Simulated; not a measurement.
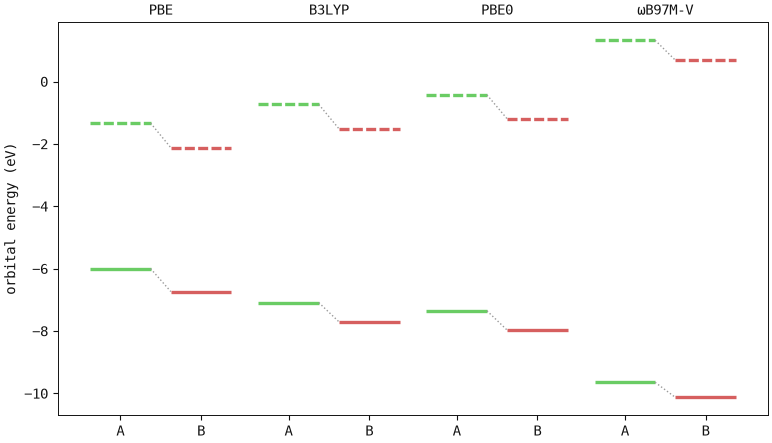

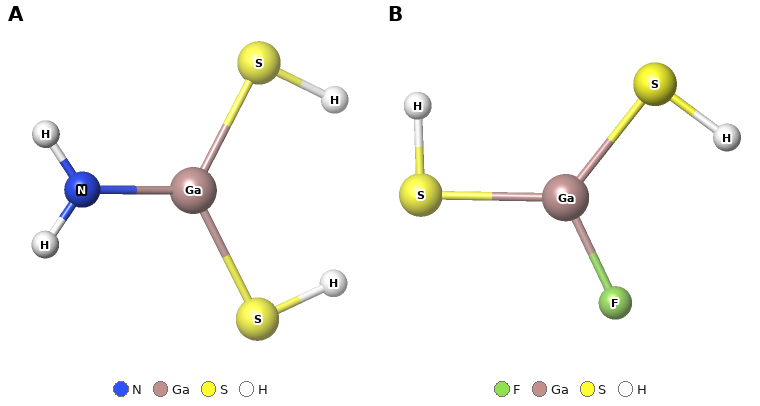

One change: A, GaNH₄S₂ (SMILES [NH2][Ga]([SH])[SH]), becomes B, GaH₂S₂F (SMILES [F][Ga]([SH])[SH]). NH₂ on Ga is replaced by F. HOMO (solid) and LUMO (dashed) computed in def2-TZVPP at PBE0-D4/def2-TZVP geometries, both minima by their frequencies, gas phase. Empty levels above zero depend strongly on the basis.

What does the change do to HOMO and LUMO?

PBE: the HOMO falls by 0.73 eV, the LUMO falls by 0.79 eV, and the separation goes from 4.67 to 4.61 eV. B3LYP: the HOMO falls by 0.62 eV, the LUMO falls by 0.78 eV, and the separation goes from 6.35 to 6.19 eV. PBE0: the HOMO falls by 0.62 eV, the LUMO falls by 0.77 eV, and the separation goes from 6.92 to 6.78 eV. ωB97M-V: the HOMO falls by 0.48 eV, the LUMO falls by 0.64 eV, and the separation goes from 10.97 to 10.81 eV.

Do the functionals agree on the effect?

They agree on the direction for both levels; the HOMO shift lies between −0.73 and −0.48 eV and the LUMO shift between −0.79 and −0.64 eV, while the separations themselves differ by up to 6.3 eV between functionals.
